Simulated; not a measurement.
# Energy cuts through the bands of the MXene Zr₃N₂Br₂

The MXene sheet Zr₃N₂Br₂, relaxed in the plane (a = 3.370 Å in the plane). On the left, the states along lines of the zone; on the right, cuts at fixed wave vector, each scaled to its own maximum. Calculated with the PBEsol functional (a plane-wave cutoff of 420 eV and 12 × 12 × 1 k-points). Zero is the Fermi level.

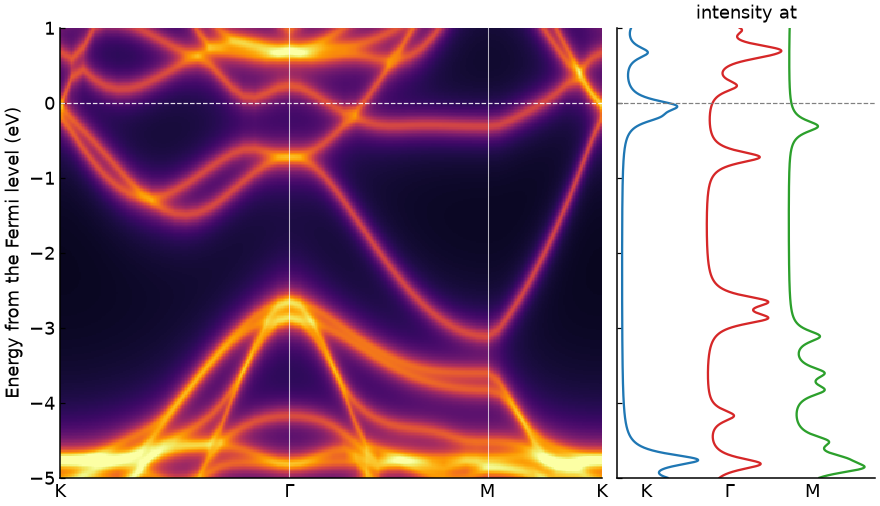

Bands cross the Fermi level on this path, so the sheet is a metal in this calculation. Read downwards, the filled peaks at Γ begin at −0.72, −2.66, −2.87 and −4.17 eV.

For this picture levels are drawn 200 meV wide (full width at half height), and joined by number between the computed points, so a crossing can look like a narrow gap; bright means much weight. The map holds no matrix elements and no lifetime beyond the drawn width, so a measured spectrum would differ in brightness. Photoemission itself sees only the part below zero. The run leaves spins out, which could split the bands at the Fermi level. Spin–orbit coupling is left out.

Run time: 5.2 s on 8 threads of Arm Neoverse V2, shared host (SCF, states at listed k-points, fields at the nuclei and DOS, PBEsol, Zr3Br2N2, 7 atoms, k-mesh 12×12×1, cutoff 420 eV).
